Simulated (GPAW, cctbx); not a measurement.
# What bonds do to a routine refinement of AlCo₃C

AlCo₃C, cubic, space group Pm3̄m (No. 221), a = 3.731 Å. X-ray intensities were simulated from a PBE density from GPAW (a 550 eV cutoff and 6 × 6 × 6 k-points), with known thermal motion and noise (60,000 counts for the strongest reflection, and 0.5 % on top), and then refined in cctbx with spherical atoms, as is usual. The goodness of fit tells how far the misfit exceeds the noise, for three ranges of the data; d is the spacing of the reflecting planes.

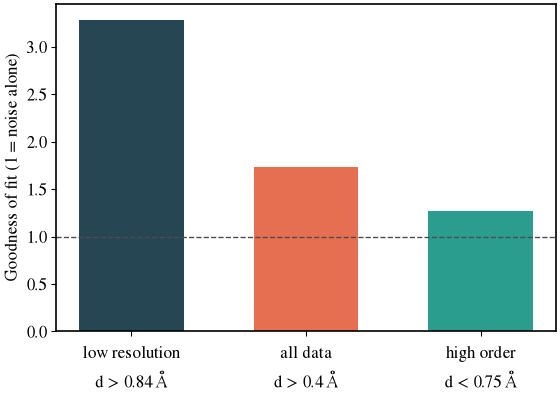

With the low-resolution data alone the goodness of fit is 3.3, with the high-order data 1.3. The shared and shifted outer electrons show at low angles; at high angles the cores do nearly all of the scattering, and they stay spherical. In all three fits the displacement parameters stay within 5 % or three standard uncertainties of the true ones.

Whether AlCo₃C takes this structure at room conditions isn't tested here.

Measured cost of the runs behind these results (AlCo3C), on shared hosts:

| program | run | level | atoms | k-mesh | cutoff | hardware | runs | wall time |
| --- | --- | --- | --- | --- | --- | --- | --- | --- |
| GPAW | SCF and density | PBE, spin-polarised | 5 | 6×6×6 | 550 eV | 4 MPI ranks of Arm Neoverse V2 | 1 | 18 s |
| cctbx | simulated reflections | – | – | – | – | 1 thread of Arm Neoverse V2 | 1 | 0.23 s |
| cctbx | refinement | – | – | – | – | 1 thread of Arm Neoverse V2 | 3 | 0.33 to 0.36 s each |

Each time is that of one step. Some steps read the files of earlier runs, which need not all be listed here.
